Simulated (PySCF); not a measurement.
**Cd⁺: atomic calculation**

System: Cd⁺, configuration 1s2 2s2 2p6 3s2 3p6 3d10 4s2 4p6 4d9 5s1 5p1, multiplicity 4.
Method: unrestricted r2SCAN, x2c-QZVPPall, spin-free X2C-1e, Gaussian nucleus (PySCF).

Input:
```python
from pyscf import gto, scf, dft, mp, cc
import basis_set_exchange as bse
mol = gto.M(atom="Cd 0 0 0", charge=1, spin=3, symmetry="D2h",
            basis=gto.basis.parse(bse.get_basis("x2c-QZVPPall", elements=["Cd"], fmt="nwchem")),
            nucmod="G")
mf = dft.UKS(mol, xc="R2SCAN").sfx2c1e()
mf.irrep_nelec = {'Ag': (9, 7), 'B1g': (2, 2), 'B2g': (2, 2), 'B3g': (2, 2), 'B1u': (4, 3), 'B2u': (3, 3), 'B3u': (3, 3)}
mf.kernel()
```

The script is an equivalent of what the driver set up; the driver started from orbitals of its own, so the log can be shorter than this script's would be, and it computed the properties (radii, ⟨L²⟩, response) afterwards. It held the occupations shell by shell, which the script's counts by irreducible representation don't always enforce.

Hardware: 1 CPU thread, shared host.

Output (extracts):
```
damping factor = 0
level_shift factor = 0
DIIS = <class 'pyscf.scf.diis.CDIIS'>
diis_start_cycle = 1
diis_space = 10
diis_damp = 0
SCF conv_tol = 1e-09
SCF conv_tol_grad = None
number electrons alpha = 25  beta = 22
XC functionals = R2SCAN
    J. W. Furness, A. D. Kaplan, J. Ning, J. P. Perdew, and J. Sun.,  J. Phys. Chem. Lett. 11, 8208-8215 (2020)
    J. W. Furness, A. D. Kaplan, J. Ning, J. P. Perdew, and J. Sun.,  J. Phys. Chem. Lett. 11, 9248-9248 (2020)
    J. W. Furness, A. D. Kaplan, J. Ning, J. P. Perdew, and J. Sun.,  J. Phys. Chem. Lett. 11, 8208-8215 (2020)
    J. W. Furness, A. D. Kaplan, J. Ning, J. P. Perdew, and J. Sun.,  J. Phys. Chem. Lett. 11, 9248-9248 (2020)
cycle= 1 E= -5593.21701312657  delta_E= -0.0173  |g|= 0.0397  |ddm|= 0.313
cycle= 2 E= -5593.21713275672  delta_E= -0.00012  |g|= 0.0196  |ddm|= 0.0505
cycle= 3 E= -5593.21716128133  delta_E= -2.85e-05  |g|= 0.00696  |ddm|= 0.00916
cycle= 4 E= -5593.21716795907  delta_E= -6.68e-06  |g|= 0.000899  |ddm|= 0.00512
cycle= 5 E= -5593.21716810797  delta_E= -1.49e-07  |g|= 6.92e-05  |ddm|= 0.000557
cycle= 6 E= -5593.21716810898  delta_E= -1.01e-09  |g|= 9.06e-06  |ddm|= 0.000129
cycle= 7 E= -5593.217168109  delta_E= -2.27e-11  |g|= 1.1e-06  |ddm|= 6.3e-06
converged SCF energy = -5593.217168109  <S^2> = 3.7522318  2S+1 = 4.0011157
```

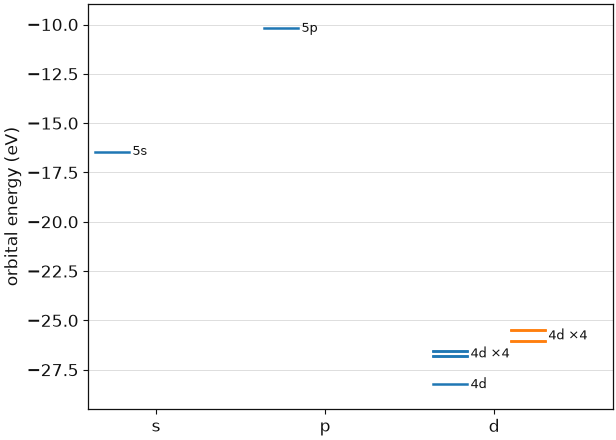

Fig. 1: Orbital energies of the mean field, from the top down to −28.2 eV, by angular momentum, α spin at the left of each column and β at the right; ×n counts the orbitals under one label. Empty levels that the record names by l alone aren't drawn. The highest filled orbital is 5p α at −10.2 eV, the lowest empty one d β at −24.1 eV.

Results in brief:

| quantity | value |
| --- | --- |
| outcome | converged |
| total energy | −5593.2172 hartree |
| ⟨S²⟩ | 3.752 |
| ⟨L²⟩ | 8.02 |
| SCF iterations | 7 |
| CPU time | 10 s (integrals apart) |

Notes:

This is not the ground configuration of the species. ⟨L²⟩ departs from that of the intended term, so the determinant mixes terms.
